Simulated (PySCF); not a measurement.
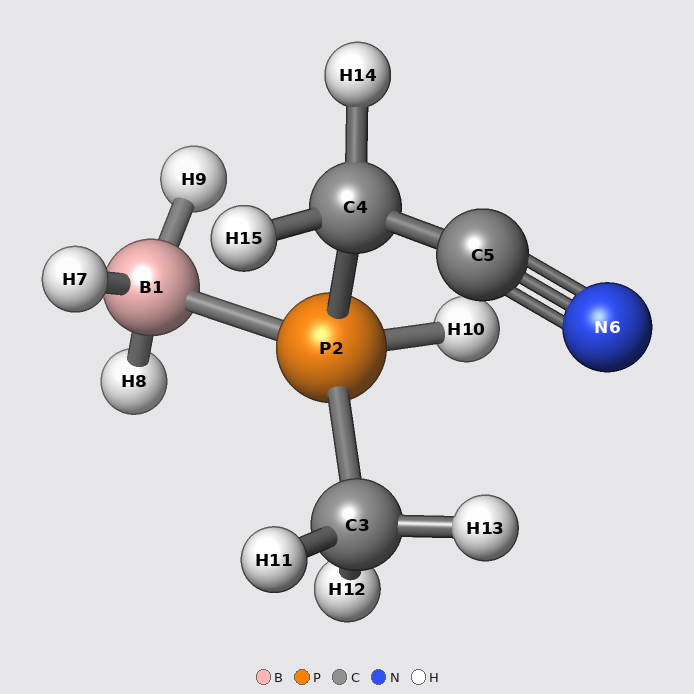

Geometry: a distorted geometry made from a computed GFN2-xTB structure, not a minimum. Electric field gradients from the ground-state density, PBE0/pcSseg-1 (PySCF 2.14.0), non-relativistic apart from any core potentials.

Give the largest field-gradient component, the quadrupole coupling constant and the asymmetry for 11B at B1 (Q = 40.59 mb), 14N at N6 (Q = 20.44 mb).

```json
{"atom": "B1", "V_zz (a.u.)": "0.236", "e²qQ/h (MHz)": "2.25", "η": "0.27"}
{"atom": "N6", "V_zz (a.u.)": "−0.782", "e²qQ/h (MHz)": "−3.76", "η": "0.38"}
```

Time and hardware: the PBE0/pcSseg-1 NMR shielding run behind this (15 atoms in its input) took 17 s on one thread of AMD EPYC 7R43, with a peak memory of 0.72 GiB. The host was shared, so the time is rough.
